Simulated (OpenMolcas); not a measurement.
Run report: Ce³⁺ complex, multiconfigurational calculation

- system: Ce³⁺ with 8 ligands (Cl; square antiprism, 2.8 Å), neutralised by 8 outer point charges of +0.62 e, whose field is part of the energies.
- method: state-averaged CASSCF, active space 1 electron in the shell 4f, basis ANO-RCC-VDZP on the metal and ANO-RCC-VDZP on the ligands, DKH2 scalar Hamiltonian, spin-orbit coupling by RASSI with atomic mean-field integrals (OpenMolcas)

## Output (extracts)
```
--- SEWARD ---
Basis set label: CE.ANO-RCC...7S6P4D2F1G.

      Electronic valence basis set:
      ------------------
      Associated Effective Charge  58.000000 au
      Associated Actual Charge     58.000000 au
      Nuclear Model: Point charge

      Shell  nPrim  nBasis  Cartesian Spherical Contaminant
         s      25       7        X
         p      22       6        X
         d      15       4                 X
         f      11       2                 X
         g       4       1                 X
                  Relativistic Douglas-Kroll-Hess integrals:
                    - DKH order of Hamiltonian: 2
                    - DKH order of Properties : 0
                  Atomic mean-field integrals
--- RASSCF ---
Wave function specifications:
      -----------------------------

      Number of closed shell electrons         198
      Number of electrons in active shells       1
      Max number of holes in RAS1 space          0
      Max nr of electrons in RAS3 space          0
      Number of inactive orbitals               99
      Number of active orbitals                  7
      Number of secondary orbitals             106
      Spin quantum number                      0.5
      State symmetry                             1
Orbital specifications:
      -----------------------

      Symmetry species                           1
                                                 a
      Frozen orbitals                            0
      Inactive orbitals                         99
      Active orbitals                            7
      RAS1 orbitals                              0
      RAS2 orbitals                              7
      RAS3 orbitals                              0
      Secondary orbitals                       106
      Deleted orbitals                           0
      Number of basis functions                212
      Number of CSFs                             7
      Number of root(s) required                 7
      Iter CI   SX   CI       RASSCF       Energy    max ROT     max BLB   max BLB  Level Ln srch  Step   QN
          iter iter root      energy       change     param      element    value   shift minimum  type update
 Nr of preliminary CI iterations:   1
      Total energies have been shifted. Add               -12000.00 au
        1   1   10    0  -542.57086435    0.00E+00  -3.32E-02   61 170 1 -1.51E-01*  1.07   0.00    SX    NO
        2   1    9    0  -542.95621580   -3.85E-01* -1.63E-02   61 170 1 -6.96E-02*  1.13   0.00    SX    NO
        3   1    9    0  -543.05556298   -9.93E-02* -8.45E-03   86 110 1 -3.18E-02*  1.14   0.00    SX    NO
        4   1    9    0  -543.08571627   -3.02E-02* -5.47E-03   86 110 1 -2.06E-02*  1.15   0.00    SX    NO
        5   1    9    0  -543.09732115   -1.16E-02* -7.27E-03   86 110 1 -1.36E-02*  1.16   2.50    LS   YES
        6   1    8    0  -543.10508608   -7.76E-03* -3.65E-03   26 130 1 -6.42E-03*  1.16   1.37    QN   YES
        7   1    8    0  -543.10700864   -1.92E-03* -2.98E-03   41 151 1  4.62E-03*  1.16   1.55    QN   YES
        8   1    8    0  -543.10768729   -6.79E-04*  1.39E-03   93 204 1 -1.61E-03*  1.16   1.34    QN   YES
        9   1    7    0  -543.10782196   -1.35E-04* -7.10E-04   57 168 1 -1.16E-03*  1.16   1.37    QN   YES
       10   1    7    0  -543.10785445   -3.25E-05* -3.84E-04   26 130 1  4.93E-04*  1.16   1.39    QN   YES
       11   1    6    0  -543.10786237   -7.92E-06* -1.99E-04   25 129 1  2.53E-04*  1.16   1.33    QN   YES
       12   1    6    0  -543.10786401   -1.64E-06* -1.15E-04   93 204 1  1.60E-04*  1.16   1.36    QN   YES
       13   1    6    0  -543.10786436   -3.58E-07* -6.02E-05   30 141 1  6.12E-05   1.16   1.33    QN   YES
       14   1    5    0  -543.10786443   -6.42E-08*  2.91E-05   95 205 1  1.76E-05   1.16   1.30    QN   YES
       15   1    5    0  -543.10786444   -9.68E-09   1.86E-05   93 204 1 -1.10E-05   1.16   1.37    QN   YES
      Convergence after 15 iterations
       16   1    5    0  -543.10786444   -2.50E-09   1.86E-05   57 168 1 -5.73E-06   1.16   1.37    QN   YES
      Natural orbitals and occupation numbers for root  1
      sym 1:   0.000000   0.000000   1.000000   0.000000   0.000000  -0.000000   0.000000
      Natural orbitals and occupation numbers for root  2
      sym 1:  -0.000000  -0.000000   0.000000   0.000000   1.000000   0.000000   0.000000
      Natural orbitals and occupation numbers for root  3
      sym 1:   0.000000  -0.000000  -0.000000   1.000000   0.000000   0.000000   0.000000
::    RASSCF root number  1 Total energy: -12543.10873549
::    RASSCF root number  2 Total energy: -12543.10873549
::    RASSCF root number  3 Total energy: -12543.10846585
::    RASSCF root number  4 Total energy: -12543.10790556
::    RASSCF root number  5 Total energy: -12543.10790556
::    RASSCF root number  6 Total energy: -12543.10665157
::    RASSCF root number  7 Total energy: -12543.10665157
--- RASSI ---
SPIN-FREE ENERGIES:
  (Shifted by EMIN (a.u.) =     -12543.1087354896)

 SF State       Relative EMIN(au)   Rel lowest level(eV)    D:o, cm**(-1)

     1             0.0000000000        0.0000000000              0.0000
     2             0.0000000000        0.0000000000              0.0000
     3             0.0002696441        0.0073373888             59.1800
     4             0.0008299274        0.0225834741            182.1480
     5             0.0008299274        0.0225834741            182.1480
     6             0.0020839203        0.0567063615            457.3677
     7             0.0020839237        0.0567064527            457.3684
     Dipole printing threshold changed to   1.00000000E+00

++ Dipole transition strengths (spin-free states):
   -----------------------------------------------
     for osc. strength at least  1.00000000E+00

  ( Max oscillator strength is only    1.1951632616032609E-007 )
--
Eigenvalues of complex Hamiltonian:
   -----------------------------------
  (Shifted by EMIN (a.u.) =     -12543.1087354896)

 SO State       Relative EMIN(au)   Rel lowest level(eV)    D:o, cm**(-1)

     1            -0.0060369312        0.0000000000              0.0000
     2            -0.0060369312        0.0000000000              0.0000
     3            -0.0051622351        0.0238016947            191.9736
     4            -0.0051622351        0.0238016947            191.9736
     5            -0.0047543792        0.0349000178            281.4876
     6            -0.0047543792        0.0349000178            281.4876
     7             0.0047658623        0.2939589873           2370.9391
     8             0.0047658623        0.2939589873           2370.9391
     9             0.0053069838        0.3086836517           2489.7016
    10             0.0053069838        0.3086836517           2489.7016
    11             0.0054477708        0.3125146612           2520.6007
    12             0.0054477708        0.3125146612           2520.6007
    13             0.0065302715        0.3419710063           2758.1822
    14             0.0065302715        0.3419710063           2758.1822
Weights of the five most important spin-orbit-free states for each spin-orbit state.

 SO State  Total energy (au)           Spin-free states, spin, and weights
 -------------------------------------------------------------------------------------------------------
    1        -0.006037       3 0.5  0.4162    2 0.5  0.2919    1 0.5  0.2919    5 0.5  0.0000    4 0.5  0.0000
    2        -0.006037       3 0.5  0.4162    2 0.5  0.2919    1 0.5  0.2919    5 0.5  0.0000    4 0.5  0.0000
    3        -0.005162       4 0.5  0.4412    5 0.5  0.4412    6 0.5  0.0588    7 0.5  0.0588    1 0.5  0.0000
    4        -0.005162       5 0.5  0.4412    4 0.5  0.4412    6 0.5  0.0588    7 0.5  0.0588    1 0.5  0.0000
    5        -0.004754       7 0.5  0.3128    6 0.5  0.3128    1 0.5  0.1872    2 0.5  0.1872    5 0.5  0.0000
    6        -0.004754       7 0.5  0.3128    6 0.5  0.3128    1 0.5  0.1872    2 0.5  0.1872    5 0.5  0.0000
    7         0.004766       3 0.5  0.5838    2 0.5  0.2081    1 0.5  0.2081    5 0.5  0.0000    4 0.5  0.0000
    8         0.004766       3 0.5  0.5838    2 0.5  0.2081    1 0.5  0.2081    5 0.5  0.0000    4 0.5  0.0000
    9         0.005307       1 0.5  0.3128    2 0.5  0.3128    6 0.5  0.1872    7 0.5  0.1872    5 0.5  0.0000
   10         0.005307       1 0.5  0.3128    2 0.5  0.3128    6 0.5  0.1872    7 0.5  0.1872    5 0.5  0.0000
   11         0.005448       4 0.5  0.5000    5 0.5  0.5000    3 0.5  0.0000    1 0.5  0.0000    2 0.5  0.0000
   12         0.005448       4 0.5  0.5000    5 0.5  0.5000    3 0.5  0.0000    1 0.5  0.0000    2 0.5  0.0000
```

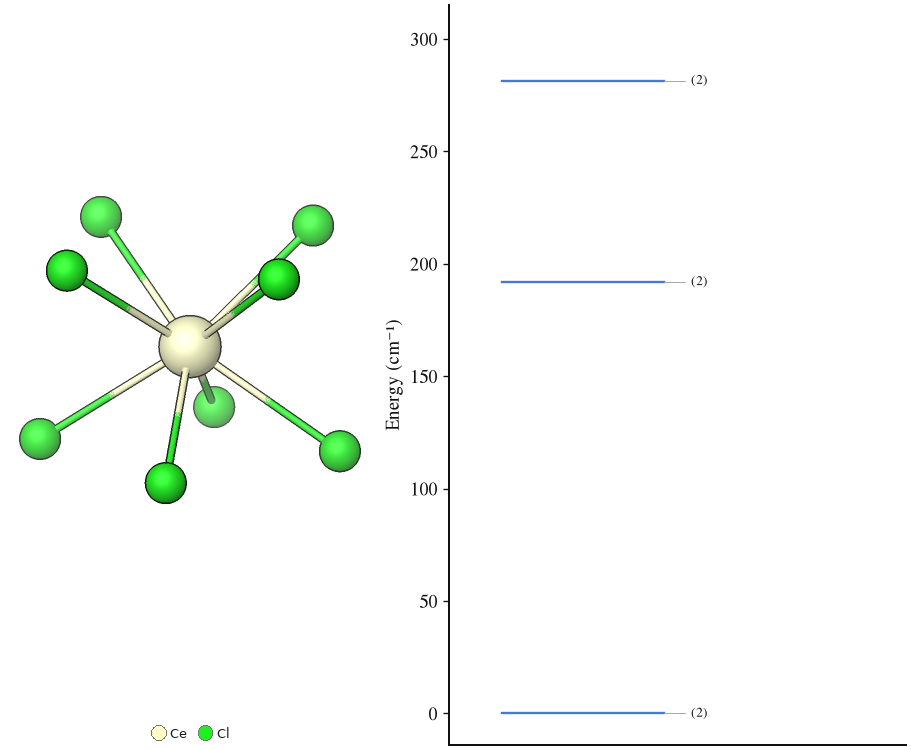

Ce³⁺ (4f) with 8 ligands, Cl⁻, at 2.8 Å (arrangement: square antiprism, D4d), axial distortion 0.98, neutralised by outer point charges of +0.62 e, and its levels. Labels give the representation in O, Td, D4 or D3 as the site allows (double group for half-integer spin) where it could be assigned and, in brackets, the degeneracy; spin-free states, where drawn, share the zero of the spin-orbit levels. The ground level is a Kramers doublet, 100 % from states of spin multiplicity 2, effective J = 2.51, with |mJ| = 1/2 the largest share (100 %). Its principal g values are 0.83, 2.56 and 2.56, easy-plane. The next level lies at 192 cm⁻¹. The lowest J multiplet spreads over 281 cm⁻¹. The active orbitals hold 99 to 100 % metal character (Löwdin), and the Mulliken charge of the metal is +2.13.

## Input
```
&GATEWAY
Coord
9

Ce 0.0 0.0 0.0
Cl 2.148487 0.889932 1.559495
Cl -0.889932 2.148487 1.559495
Cl -2.148487 -0.889932 1.559495
Cl 0.889932 -2.148487 1.559495
Cl 2.148487 -0.889932 -1.559495
Cl 0.889932 2.148487 -1.559495
Cl -2.148487 0.889932 -1.559495
Cl -0.889932 -2.148487 -1.559495
Basis=Ce.ANO-RCC-VDZP,Cl.ANO-RCC-VDZP
Group=NoSym
NoMove
AngMom=0.0 0.0 0.0
AMFI
RICD
XField
8 Angstrom 0
3.990047 1.652731 2.896205 0.625000
-1.652731 3.990047 2.896205 0.625000
-3.990047 -1.652731 2.896205 0.625000
1.652731 -3.990047 2.896205 0.625000
3.990047 -1.652731 -2.896205 0.625000
1.652731 3.990047 -2.896205 0.625000
-3.990047 1.652731 -2.896205 0.625000
-1.652731 -3.990047 -2.896205 0.625000
&SEWARD
&RASSCF
FileOrb=start.orb
Symmetry=1
Spin=2
nActEl=1 0 0
Inactive=99
Ras2=7
CIRoot=7 7 1
SDav=7
CIMx=300
Iter=150 100
PrWF=0.3
OrbListing=Nothing
MaxOrb=0
LevShft=1.0
>>> COPY $Project.JobIph JOB001
&RASSI
NrOfJobIphs=1 7
1 2 3 4 5 6 7
IphNames
JOB001
EJob
SpinOrbit
DIPRint=1.0
SOCoupling=1000.0
Subsets=2
Property=9
'ANGMOM' 1 'ANGMOM' 2 'ANGMOM' 3 'MLTPL  1' 1 'MLTPL  1' 2 'MLTPL  1' 3
'AMFI' 1 'AMFI' 2 'AMFI' 3
SOProperty=3
'ANGMOM' 1 'ANGMOM' 2 'ANGMOM' 3
```

The file start.orb holds starting orbitals from an earlier step. A driver script formed the levels outside the program, from RASSI's spin-orbit matrix and the active-space energies, averaged over the components of each term or state.

Command:
```bash
OMP_NUM_THREADS=1 MOLCAS_MEM=2457 MOLCAS_PROJECT=a pymolcas a.inp > a.log  # once for each step of the input, in one work folder
```

## Results in brief

```
                                 quantity                                                                 value
                                  outcome                                                             converged
      energy of the lowest spin-free term                                                  −12543.10874 hartree
    energy of the lowest spin-orbit level                                                  −12543.11477 hartree
largest spread among components of a term                                                              0.0 cm⁻¹
                                 hardware  1 thread of Arm Neoverse V2, 24 GiB of memory available, shared host
                                wall time                                                               2.1 min
                              peak memory                                                               0.6 GiB
```

## Remarks

Caveats: distances are set from ionic radii, not optimised.
